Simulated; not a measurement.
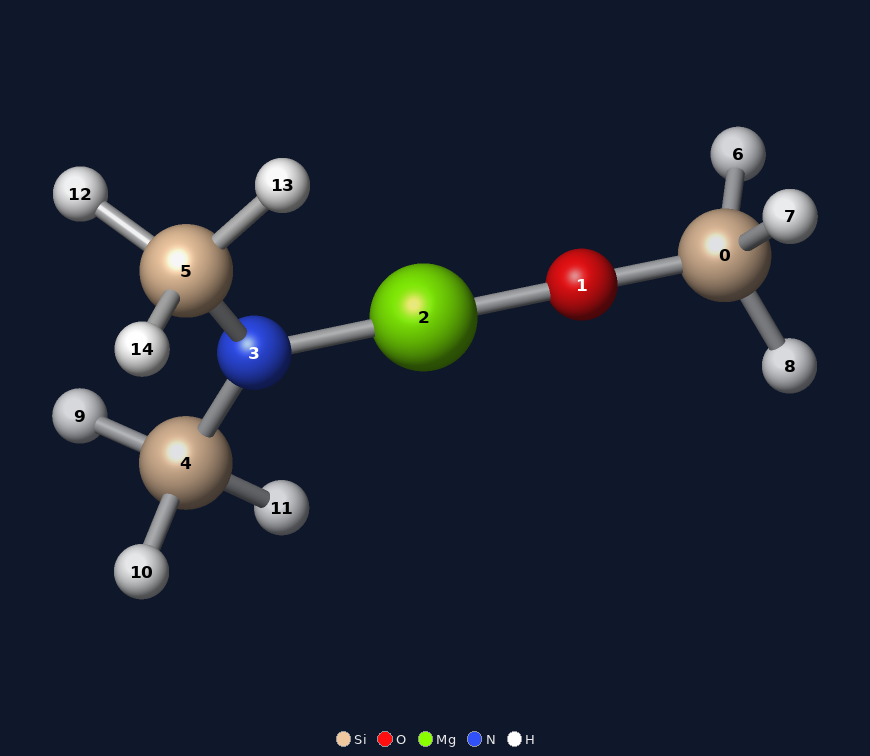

The structure as it stands in the input. Atoms are numbered from 0, in the order of the input.

Input:

```yaml
crystal:
  periodic: [false, false, false]
  atoms:
    - {symbol: Si, position_ang: [-1.793498, -3.319764, 1.014642]}
    - {symbol: O, position_ang: [-1.052177, -1.948062, 0.602831]}
    - {symbol: Mg, position_ang: [-0.233399, -0.432568, 0.138935]}
    - {symbol: N, position_ang: [0.644635, 1.190406, -0.361420]}
    - {symbol: Si, position_ang: [2.352602, 1.206994, -0.263645]}
    - {symbol: Si, position_ang: [-0.357483, 2.483293, -0.862543]}
    - {symbol: H, position_ang: [-2.140789, -3.332679, 2.465870]}
    - {symbol: H, position_ang: [-3.059104, -3.502718, 0.245473]}
    - {symbol: H, position_ang: [-0.926800, -4.504637, 0.746810]}
    - {symbol: H, position_ang: [2.884876, 2.218922, 0.692839]}
    - {symbol: H, position_ang: [3.022822, 1.434988, -1.575531]}
    - {symbol: H, position_ang: [2.773240, -0.146023, 0.229073]}
    - {symbol: H, position_ang: [-0.246275, 3.693231, 0.001065]}
    - {symbol: H, position_ang: [-1.773136, 1.994284, -0.775388]}
    - {symbol: H, position_ang: [-0.117414, 2.913734, -2.269410]}
basis:
  gaussian: {orbitals: def2-SVP}
hamiltonian: {xc: {name: r2SCAN}}
md: {timestep: 1 fs, n_steps: 20, ensemble: nvt_nose_hoover, temperature: 300, initial_velocities: maxwell_boltzmann, seed: 335}
```

It was started with:

```sh
dft run in.yaml --threads 2 --pin off --events-out ev --progress --plain --max-ram 20480MiB --backend cpu
```

What the program printed (its end):

```
mean field -32747.70198470 eV, -1203.4558507481 hartree, gradient 1.6e-5 eV, S^2 0.000000; 1 other end points of the search recorded, 0 dependent functions left out
the calculation of the forces begins
reference -32747.70200152 eV, -1203.4558513661 hartree; 39, 39 occupied and 106, 106 virtual orbitals, 1604 factors
md step    20: t =    20.00 fs  T =   192.0 K  F+E_penalty+E_count = -32747.70198470 eV  E_kin = 0.322609 eV  conserved = -32747.38428362 eV  (28 SCF iters)
Total energy: -32747.70200152 eV, -1203.4558513661 hartree
Atom 0 at    -1.860334    -3.315319     1.007919 Å, force     0.306674     1.276811     1.024605 eV/Å
Atom 1 at    -0.892100    -2.002088     0.629494 Å, force    -0.990198    -1.367136     0.375561 eV/Å
Atom 2 at    -0.241241    -0.433208     0.135044 Å, force     0.024956    -0.038313     0.018551 eV/Å
Atom 3 at     0.650312     1.159926    -0.353102 Å, force    -0.512617     0.881756    -0.165922 eV/Å
Atom 4 at     2.368000     1.227794    -0.273925 Å, force     0.519543     0.880678    -0.017989 eV/Å
Atom 5 at    -0.376385     2.487765    -0.858904 Å, force    -0.612030    -0.648722    -0.978992 eV/Å
Atom 6 at    -2.344325    -3.285444     2.477307 Å, force     0.347117     0.066576    -0.641472 eV/Å
Atom 7 at    -3.113827    -3.308999     0.229887 Å, force    -0.238555    -0.070257    -0.398227 eV/Å
Atom 8 at    -1.130106    -4.575321     0.843665 Å, force     0.237044    -0.465349    -0.202018 eV/Å
Atom 9 at     2.934583     2.254662     0.675062 Å, force    -0.215113    -0.063300     0.004338 eV/Å
Atom 10 at     3.029249     1.540166    -1.572140 Å, force    -0.038485    -0.019132    -0.236635 eV/Å
Atom 11 at     2.902253    -0.062333     0.175995 Å, force     0.066580    -0.664422     0.195302 eV/Å
Atom 12 at    -0.428469     3.670779     0.002100 Å, force     0.171201     0.407461     0.502286 eV/Å
Atom 13 at    -1.885247     1.995781    -0.882992 Å, force     1.127529     0.114488    -0.024183 eV/Å
Atom 14 at    -0.017392     3.008330    -2.260664 Å, force    -0.193645    -0.291139     0.544797 eV/Å
Dipole moment:    -0.047755     0.085029    -0.070567 e Å
```

Self-consistency was reached.

Timing: the run behind this (15 atoms in its input) took 3.1 min of wall time on 2 threads (processor not recorded). The program was a development build.
